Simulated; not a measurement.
## Electronic structure of CH5AlClN in real space

The calculation's input:

```
crystal:
  periodic: [false, false, false]
  atoms:
    - { symbol: C, position_ang: [0.3143, 0.6982, -0.9564] }
    - { symbol: "N", position_ang: [0.251, -0.6637, -0.5697] }
    - { symbol: Al, position_ang: [-0.0697, -0.8179, 1.3116] }
    - { symbol: Cl, position_ang: [-1.7867, 0.0459, 2.2323] }
    - { symbol: H, position_ang: [0.4281, 0.8033, -2.0825] }
    - { symbol: H, position_ang: [-0.7025, 1.2501, -0.7255] }
    - { symbol: H, position_ang: [1.1261, 1.2829, -0.4627] }
    - { symbol: H, position_ang: [-0.5191, -1.1036, -1.0466] }
    - { symbol: H, position_ang: [1.0471, -1.5415, 2.2824] }
basis:
  gaussian: { orbitals: "6-31G" }
hamiltonian:
  xc: pbe
  dispersion: d4
relax:
  f_tol: 0.02
  max_steps: 50
output:
  orbitals: {}
```

Command:

```sh
dft run input.yaml --threads 1 --pin off --max-ram 2048MiB --backend cpu --events-out ev --progress --plain --runs-dir out
```

The fields are those of the relaxed geometry.

These are results of an electronic-structure code, RKS PBE-D4/6-31G, not measurements.

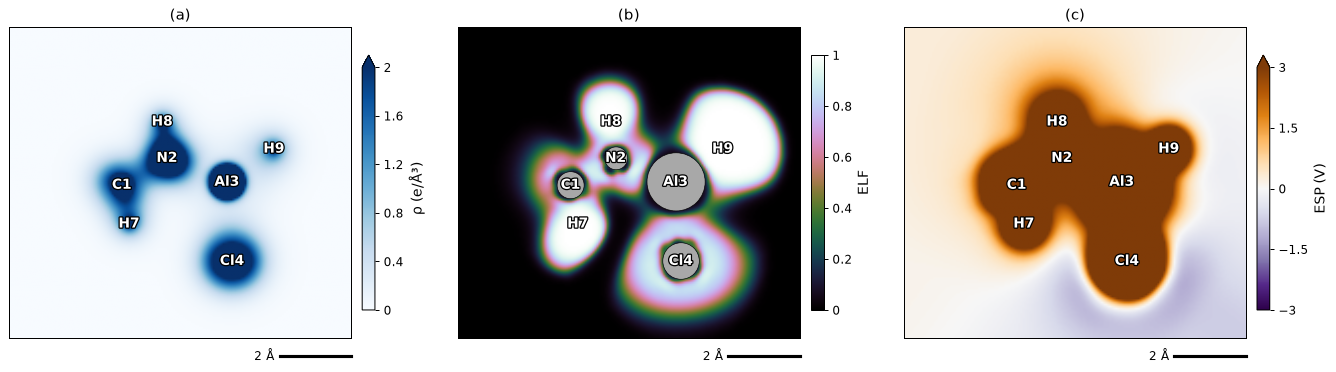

Figure 1. (a) electron density; (b) electron localisation function; (c) electrostatic potential on the plane of atoms N2, Al3 and Cl4. Grey discs cover the atomic cores in the ELF map.

> Interpret the plot.

- Atoms in the plane: C, N, Al, Cl and H.
- C–N (1.47 Å): ρ at the midpoint is about 1.7 e/Å³; the ELF peaks at about 0.90 between the atoms, as expected for a covalent bond.
- Al–N (1.80 Å): ρ at the midpoint is about 0.69 e/Å³; the ELF peaks at about 0.90 in the valence shell of N, 0.7 Å from its nucleus, and is about 0.40 at the midpoint.
- Al–Cl (2.21 Å): ρ is about 0.51 e/Å³ halfway; the ELF peaks at about 0.85 in the valence shell of Cl, 0.9 Å from its nucleus, and is about 0.75 at the midpoint.
- N–H (1.02 Å): ρ is about 2.6 e/Å³ halfway; the ELF climbs to about 1 towards the hydrogen, as it does in any bond to H: a covalent bond by its length.
- C–H (1.10 Å): ρ is about 1.9 e/Å³ halfway; the ELF climbs to about 1 towards the hydrogen (an ordinary covalent bond to hydrogen).
- The ELF also peaks beside Cl4, away from the bonds: lone-pair regions.
- In this plane, outside the dense part of the molecule, the potential is most negative (−1.2 V) near Cl4.

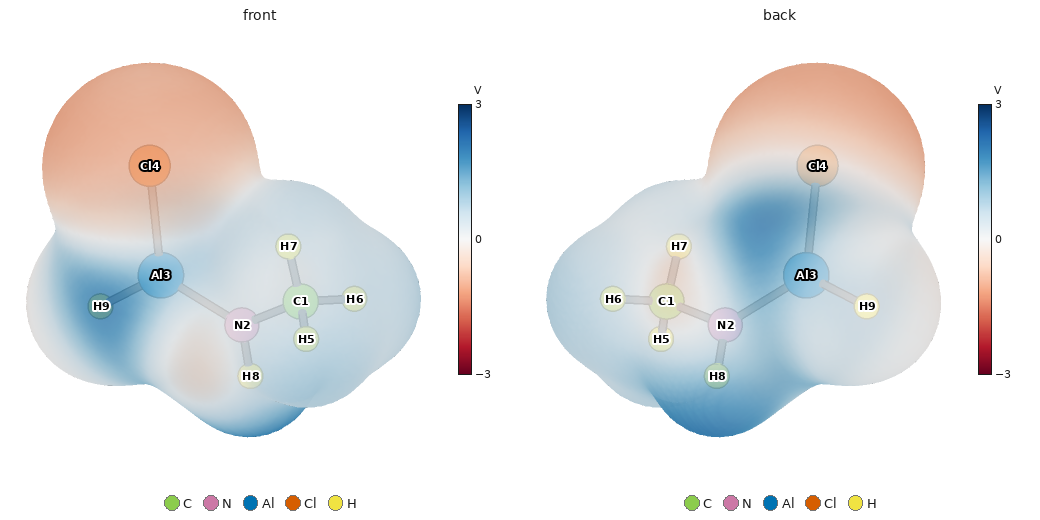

Figure 2. The electrostatic potential painted on the density surface at 0.002 e/bohr³, seen from the front and from behind; red is negative and blue positive.

> Which sites attract a positive test charge, and which a negative one?

A positive charge is drawn to the negative regions and a negative charge to the positive ones. The most negative region (about −1.1 V) lies over Cl4, the most positive (about +2.0 V) over Al3 and H8.

The PBE-D4/6-31G relaxation behind this (9 atoms in its input) needed 54 s (wall time) on one thread of Arm Neoverse V1, with a peak memory of 0.15 GiB. The host was shared with other jobs. The program was a development build.
